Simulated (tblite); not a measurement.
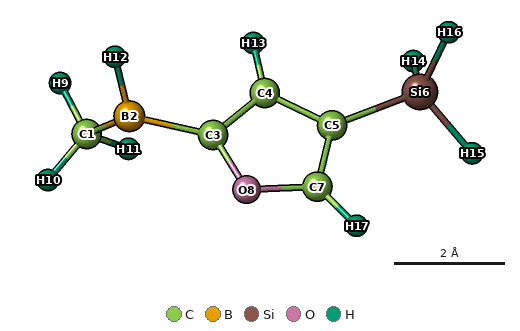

*The starting structure (ball-and-stick view, seen at a tilt; atoms are numbered from 1 in the order of the input).*

Bond lengths as drawn: B–C 1.57 to 1.59 Å, B–H 1.21 Å, C–C 1.38 to 1.39 Å, C–H 1.08 to 1.12 Å, C–O 1.30 to 1.31 Å, C–Si 1.83 Å and H–Si 1.47 to 1.48 Å.

**Run report: C5H9BOSi, geometry relaxation (part 1 of 2)**

C5H9BOSi, SMILES CBc1cc([SiH3])co1, computed with GFN2-xTB geometry optimisation, gas phase (tblite 0.8.0).

It belongs to a series of runs on one base structure; here: constitutional isomer.

The program's output
```
step      E/eV     max force
  0    -605.94188    2.882
  1    -606.18690    1.471
  2    -606.26956    0.982
  3    -606.33758    0.614
  4    -606.36332    0.422
  5    -606.38686    0.323
  6    -606.40198    0.370
  7    -606.41754    0.353
  8    -606.43240    0.315
  9    -606.44724    0.282
 10    -606.45946    0.249
 11    -606.46980    0.247
 12    -606.48021    0.263
 13    -606.49143    0.226
 14    -606.50018    0.263
 15    -606.50619    0.243
 16    -606.51210    0.198
 17    -606.51938    0.234
 18    -606.52661    0.247
 19    -606.53234    0.217
 20    -606.53706    0.197
 21    -606.54197    0.206
 22    -606.54747    0.200
 23    -606.55266    0.176
 24    -606.55663    0.167
 25    -606.55972    0.252
 26    -606.56299    0.192
 27    -606.56701    0.163
 28    -606.57084    0.139
 29    -606.57382    0.134
 30    -606.57764    0.166
 31    -606.58138    0.148
 32    -606.58468    0.143
 33    -606.58733    0.139
 34    -606.59012    0.138
 35    -606.59379    0.158
 36    -606.59965    0.202
 37    -606.60921    0.250
 38    -606.62085    0.303
 39    -606.62135    0.590
 40    -606.64086    0.320
 41    -606.64808    0.186
 42    -606.65694    0.156
 43    -606.66806    0.264
 44    -606.67328    0.207
 45    -606.67943    0.185
 46    -606.68412    0.167
 47    -606.68971    0.200
 48    -606.69571    0.205
 49    -606.70116    0.192
 50    -606.70672    0.200
 51    -606.71323    0.226
 52    -606.72429    0.262
 53    -606.73683    0.356
 54    -606.74933    0.418
 55    -606.76570    0.390
 56    -606.78300    0.344
 57    -606.79885    0.294
 58    -606.81074    0.331
 59    -606.82023    0.407
 60    -606.83528    0.289
 61    -606.85832    0.263
 62    -606.86799    0.199
 63    -606.87304    0.217
 64    -606.87672    0.149
 65    -606.88107    0.173
 66    -606.88396    0.161
 67    -606.88696    0.153
 68    -606.88997    0.109
 69    -606.89318    0.118
 70    -606.89591    0.136
 71    -606.89822    0.098
 72    -606.89955    0.070
 73    -606.90044    0.069
 74    -606.90117    0.051
 75    -606.90180    0.052
 76    -606.90233    0.049
 77    -606.90279    0.054
 78    -606.90324    0.049
 79    -606.90366    0.046
 80    -606.90408    0.054
 81    -606.90445    0.045
 82    -606.90475    0.037
 83    -606.90496    0.034
 84    -606.90518    0.047
 85    -606.90543    0.050
 86    -606.90568    0.039
 87    -606.90583    0.029
 88    -606.90594    0.027
 89    -606.90605    0.032
 90    -606.90620    0.032
 91    -606.90638    0.033
 92    -606.90662    0.035
 93    -606.90690    0.039
 94    -606.90720    0.044
 95    -606.90749    0.034
 96    -606.90774    0.036
 97    -606.90795    0.035
 98    -606.90810    0.028
 99    -606.90820    0.019
100    -606.90827    0.026
101    -606.90834    0.023
102    -606.90843    0.026
103    -606.90851    0.021
104    -606.90856    0.013
105    -606.90858    0.012
106    -606.90859    0.009
```

Trajectory as extended XYZ (Å, eV, eV/Å), 13 of the 107 frames kept, from step=0 to step=106
```
17
Properties=species:S:1:pos:R:3:forces:R:3 step=0 energy=-605.94188
C    -3.1006    0.4536    0.1071    0.4230   0.2110   0.1090
B    -2.1999   -0.7520   -0.4121    0.4500  -0.2720   1.9050
C    -0.6768   -0.4483   -0.6456   -0.9380  -0.3070   1.2700
C     0.2211   -0.3142    0.3968   -1.2520  -0.5000   1.1880
C     1.4585   -0.0473   -0.1694    0.4780   0.2710  -1.0660
Si    3.0142    0.2119    0.7578    1.1160   0.5280   0.7560
C     1.2387   -0.0130   -1.5423    1.3070   0.1690   1.5550
O    -0.0335   -0.2520   -1.7609   -0.4140   0.0660  -2.8510
H    -3.6002    0.1477    1.0542   -0.0610   0.3560  -0.9730
H    -3.8118    0.8170   -0.6583    0.2250  -0.1200   0.7400
H    -2.4106    1.2873    0.3803   -0.7210  -0.3620  -0.3640
H    -2.4038   -1.8003    0.1641   -0.0740   0.3400  -0.9740
H    -0.0217   -0.4240    1.4651    0.2680   0.1100  -0.8910
H     2.7846    0.9493    2.0242   -0.1140  -0.1470  -0.2020
H     3.9326    1.0908   -0.0063   -0.1370  -0.3150   0.0180
H     3.6293   -1.0688    1.1472   -0.0160   0.0830  -0.1640
H     1.9730    0.1742   -2.3117   -0.5420  -0.1110  -0.0540
17
Properties=species:S:1:pos:R:3:forces:R:3 step=9 energy=-606.44724
C    -3.0719    0.4701    0.1542   -0.0030  -0.1480  -0.0980
B    -2.1531   -0.7623   -0.2436   -0.0700   0.2310   0.0150
C    -0.6648   -0.4769   -0.6128   -0.1010   0.0280  -0.0700
C     0.2359   -0.3338    0.4055   -0.0590   0.0030  -0.0330
C     1.4971   -0.0230   -0.1699    0.0080  -0.0020   0.1420
Si    3.0649    0.2500    0.7972    0.1530   0.0040   0.0190
C     1.2631    0.0000   -1.5118   -0.1170  -0.0630  -0.1030
O    -0.0288   -0.2675   -1.7935   -0.0980  -0.0580   0.1620
H    -3.7004    0.2248    1.0143    0.1540   0.1550  -0.0530
H    -3.7754    0.7511   -0.6367    0.1810  -0.1670   0.0020
H    -2.4828    1.3695    0.3595   -0.1820  -0.2060   0.0630
H    -2.4691   -1.8708    0.0032   -0.0800   0.1610  -0.1760
H    -0.0181   -0.4355    1.4390    0.1850   0.0080   0.1490
H     2.7482    0.9556    2.0493    0.0280  -0.0460  -0.1090
H     3.9728    1.0487   -0.0322    0.0260  -0.0230   0.0590
H     3.6589   -1.0581    1.1143    0.0060   0.0920  -0.0020
H     1.9166    0.1704   -2.3458   -0.0300   0.0290   0.0340
17
Properties=species:S:1:pos:R:3:forces:R:3 step=18 energy=-606.52661
C    -3.0796    0.4699    0.1791    0.0160  -0.1310  -0.0710
B    -2.1674   -0.7449   -0.2214   -0.0510   0.0950  -0.0420
C    -0.6689   -0.4644   -0.5241   -0.0160  -0.0390   0.0610
C     0.2667   -0.3156    0.4620    0.0650  -0.0290  -0.0300
C     1.5123   -0.0345   -0.1621    0.0450   0.0200   0.0470
Si    3.1020    0.2534    0.7656    0.1240  -0.0390   0.0780
C     1.2290   -0.0264   -1.4937   -0.0270   0.0330  -0.0650
O    -0.0695   -0.2886   -1.7312   -0.0500  -0.0280   0.2400
H    -3.7537    0.2684    1.0126    0.0710   0.0470  -0.1060
H    -3.7149    0.6151   -0.7013   -0.0220   0.1580   0.1360
H    -2.5380    1.3978    0.3675   -0.1560  -0.1270  -0.0230
H    -2.5965   -1.8335   -0.2304   -0.0210  -0.0360  -0.0710
H     0.1075   -0.4228    1.5148   -0.0600   0.0480   0.0460
H     2.7596    0.9538    2.0086    0.0370   0.0260  -0.0200
H     4.0445    1.0439   -0.0262   -0.0240   0.0150  -0.0350
H     3.7125   -1.0362    1.1120   -0.0010   0.0090  -0.0210
H     1.8474    0.1766   -2.3416    0.0710  -0.0210  -0.1230
17
Properties=species:S:1:pos:R:3:forces:R:3 step=26 energy=-606.56299
C    -3.1113    0.4549    0.1459    0.0010   0.0280   0.0260
B    -2.1816   -0.7507   -0.2468   -0.1170   0.1520  -0.0120
C    -0.6558   -0.4748   -0.4288   -0.0930  -0.0260  -0.0300
C     0.3118   -0.3107    0.5230   -0.0780   0.0300  -0.0580
C     1.5400   -0.0355   -0.1452   -0.0390   0.0050   0.0840
Si    3.1518    0.2465    0.7515    0.0360   0.0090   0.0520
C     1.2103   -0.0346   -1.4673    0.0110  -0.0460  -0.0240
O    -0.0927   -0.3045   -1.6562   -0.0050  -0.0940   0.1330
H    -3.7718    0.2401    0.9858    0.0090  -0.0540  -0.0710
H    -3.7667    0.6562   -0.7059    0.0110  -0.0200   0.0760
H    -2.5782    1.3762    0.3669    0.0010  -0.0050   0.0110
H    -2.6605   -1.8092   -0.4080    0.1160  -0.0050  -0.0600
H     0.1711   -0.3748    1.5836    0.0100  -0.0230  -0.0060
H     2.8114    0.9752    1.9791    0.0580  -0.0090   0.0220
H     4.0691    1.0596   -0.0481    0.0020  -0.0520  -0.0470
H     3.7567   -1.0467    1.1097   -0.0160   0.0970  -0.0560
H     1.7895    0.1446   -2.3493    0.0940   0.0140  -0.0410
17
Properties=species:S:1:pos:R:3:forces:R:3 step=35 energy=-606.59379
C    -3.1480    0.4540    0.1391   -0.0600   0.0110   0.0110
B    -2.1984   -0.7209   -0.2992   -0.0750   0.1120   0.0370
C    -0.6637   -0.4766   -0.3611   -0.0410  -0.0440  -0.0040
C     0.3072   -0.2739    0.5833   -0.0410  -0.0290  -0.0540
C     1.5333   -0.0292   -0.1000   -0.0120  -0.0090   0.0940
Si    3.1756    0.2758    0.7395    0.0240  -0.0710   0.0020
C     1.2008   -0.0975   -1.4215    0.0980   0.0660   0.0190
O    -0.0967   -0.3845   -1.5969    0.0760   0.0420   0.1190
H    -3.8068    0.1714    0.9594    0.0600  -0.0180   0.0460
H    -3.8261    0.6972   -0.6812    0.0460  -0.0570  -0.0390
H    -2.6339    1.3749    0.4081   -0.0060  -0.0910   0.0760
H    -2.6395   -1.7470   -0.6519   -0.0390   0.0140  -0.0450
H     0.1961   -0.3375    1.6497   -0.0900   0.0900  -0.0930
H     2.9263    1.0014    1.9899    0.0070   0.0220  -0.0450
H     4.0836    1.0253   -0.1265   -0.0310   0.0640  -0.0510
H     3.8056   -1.0084    1.0630   -0.0110  -0.0370   0.0110
H     1.7777    0.0875   -2.3035    0.0930  -0.0660  -0.0860
17
Properties=species:S:1:pos:R:3:forces:R:3 step=44 energy=-606.67328
C    -3.2124    0.4036    0.1918   -0.0290  -0.0480   0.0460
B    -2.2131   -0.6250   -0.4482    0.0100   0.1330   0.0140
C    -0.6887   -0.4300   -0.3494    0.1630  -0.1090  -0.0410
C     0.2218   -0.1784    0.6519    0.0340   0.2000  -0.0430
C     1.5040   -0.0332    0.0548    0.0240   0.0000  -0.0690
Si    3.2285    0.2937    0.7070    0.0630  -0.0340   0.0590
C     1.2683   -0.2139   -1.2818    0.0010  -0.1480  -0.1000
O    -0.0093   -0.4895   -1.5335   -0.0280   0.0290  -0.0370
H    -3.8294   -0.0616    0.9591   -0.0150   0.0060   0.0120
H    -3.9046    0.7337   -0.5834   -0.0280   0.0370   0.0700
H    -2.7449    1.2852    0.6243   -0.0060  -0.0720   0.0330
H    -2.6142   -1.4745   -1.1431   -0.0600  -0.0600  -0.0600
H    -0.0069   -0.1174    1.6979    0.0330   0.0590  -0.0070
H     3.2230    1.0851    1.9414   -0.0790  -0.0070  -0.0590
H     3.9628    1.0117   -0.3533   -0.0770  -0.0920   0.1610
H     3.8761   -0.9998    0.9799   -0.0150   0.0840  -0.0160
H     1.9321   -0.1777   -2.1254    0.0080   0.0200   0.0370
17
Properties=species:S:1:pos:R:3:forces:R:3 step=53 energy=-606.73683
C    -3.2280    0.3474    0.2743    0.1140  -0.0640   0.0450
B    -2.2132   -0.5452   -0.5345    0.0780   0.1710  -0.1640
C    -0.6870   -0.3464   -0.4542    0.0510  -0.3330   0.1140
C     0.1855   -0.0436    0.5749   -0.0650   0.1260  -0.0250
C     1.4996   -0.0394    0.0532   -0.0230  -0.0060  -0.0140
Si    3.2029    0.2699    0.7496    0.1450   0.0860  -0.1080
C     1.3355   -0.3422   -1.2741   -0.0460  -0.0610   0.0230
O     0.0644   -0.5806   -1.5763   -0.0820   0.2250  -0.1220
H    -3.8080   -0.2458    0.9793   -0.0270  -0.0270  -0.0100
H    -3.9521    0.7861   -0.4140    0.0330  -0.0260   0.0690
H    -2.7605    1.1538    0.8304    0.0030   0.0320   0.0490
H    -2.6298   -1.3051   -1.3246    0.0240  -0.0210  -0.0030
H    -0.0866    0.1471    1.5943   -0.0280   0.0430  -0.0110
H     3.2133    1.1359    1.9231   -0.1020  -0.0590   0.1160
H     3.8803    0.9771   -0.3407    0.1440   0.0340   0.0040
H     3.9007   -1.0011    0.9820   -0.0810   0.0500   0.0970
H     2.0759   -0.3557   -2.0526   -0.1390  -0.1670  -0.0600
```

The GFN2-xTB geometry optimisation behind this (17 atoms in its input) took 2.7 s (wall time) on one thread of Intel Xeon at 2.5 GHz, with a peak memory of 0.18 GiB. The host was shared with other jobs, which can slow a run.
